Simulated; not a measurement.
## AgHPt (built on the sites of a database entry of LiHPd), mode at Γ of 461.6i cm⁻¹, pattern of space group no. 6: energy from the parent against largest atomic shift, fitted and tested on a withheld row

System: AgHPt (built on the sites of a database entry of LiHPd), mode at Γ of 461.6i cm⁻¹, pattern of space group no. 6, 1 Ag, 1 H and 1 Pt in the cell. Cell as run: a = 2.791, b = 2.791, c = 4.576 Å, angles 90.0, 90.0, 90.0°, 3 atoms. From the study “AgHPt (built on the sites of a database entry of LiHPd): a soft mode frozen in”.

Method: DFT r2SCAN, scalar-relativistic, plane waves, PAW. Settings shared by all rows: cutoff 500 eV, Methfessel-Paxton occupations, smearing width 0.2 eV. Each path keeps the symmetry of its pattern, so a lower phase may lie along a pattern not tried. Spin-orbit coupling is left out, which can matter for the heavy elements here. The starting cell was built on a prototype and not taken from a measurement, so the phase need not exist.

The table, with one value held back:

| largest atomic shift (Å) | energy from the parent (meV/atom) |
| --- | --- |
| 0 | 0.000 |
| 0.04 | -0.208 |
| 0.08 | -0.782 |
| 0.14 | ? |
| 0.22 | -2.517 |
| 0.32 | 4.318 |

Fit the rows given and predict the energy from the parent at largest atomic shift = 0.14 Å.

**Law.** Measured from the parent, where it is zero, the energy is expanded in even powers of the amplitude, as for a mode whose two signs are alike. In symbols, E = c2 u² + c4 u⁴ + c6 u⁶, with energy from the parent in meV/atom.

**Fit.** Least squares on 4 rows gives c2 = -132.644, c4 = 1629.33 and c6 = 759.962.

| largest atomic shift (Å) | computed | fit | computed − fit |
| --- | --- | --- | --- |
| 0.04 | -0.208 | -0.2081 | 0.0001 |
| 0.08 | -0.782 | -0.7820 | 0.0000 |
| 0.22 | -2.517 | -2.5170 | 0.0000 |
| 0.32 | 4.318 | 4.3180 | 0.0000 |

The quadratic term is negative, so the parent is unstable along this mode; the fit's minimum lies at u = 0.199 Å, 2.65 meV/atom down.

**Prediction.** At largest atomic shift = 0.14 Å the law predicts -1.9682 meV/atom. The computed value is -1.969 meV/atom, 0.0008 below the prediction (under 0.1 % of it). The row lies between fitted rows, so this is an interpolation.

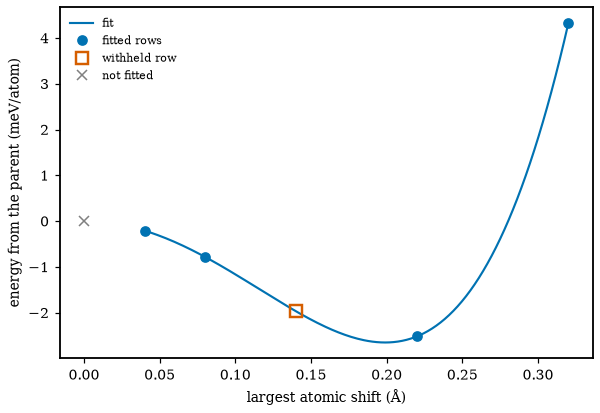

The rows, the fitted law and the withheld row.

Wall times in the study that this comes from, which may hold more runs than are used here (r2SCAN, AgHPt, 3 atoms, cutoff 500 eV), all on 8 threads of Arm Neoverse V2, shared host:

| run | k-mesh | runs | wall time |
| --- | --- | --- | --- |
| SCF | 6×6×4 | 1 | 0.77 s |
| cell relaxation | 14×14×10 | 1 | 21 s |
| cell relaxation | 16×16×12 | 4 | 17 s to 2.7 min each |
| DFPT phonons | 16×16×12 | 1 | 4.3 min |
| SCF | 16×16×12 | 20 | 3.7 to 16 s each |
| cell relaxation | 14×10×14 | 1 | 50 s |
| DFPT phonons | 14×10×14 | 1 | 7.7 min |
| cell relaxation | 10×16×16 | 1 | 51 s |
| DFPT phonons | 10×16×16 | 1 | 11 min |

[Hosts, paths, dates, database ids (printed as entryN), source tags and the programs' standing remarks are cut or masked in the printed files.]
